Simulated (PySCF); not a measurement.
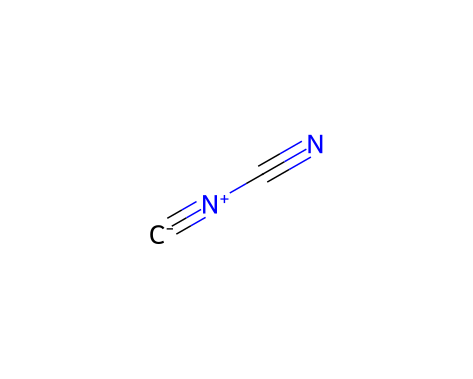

Simulated data, not a measurement (program: PySCF).

### Give its SMILES.

[C-]#[N+]C#N

### Give the formula, hydrogens included.

C2N2.

### An optimisation with PBE0-D3(BJ)/def2-SVP gave a structure of which point group?

C∞v.

Timing: the PBE0-D3(BJ)/def2-SVP geometry optimisation behind this (4 atoms in its input) needed 6.4 s of wall time on one thread (processor not recorded).
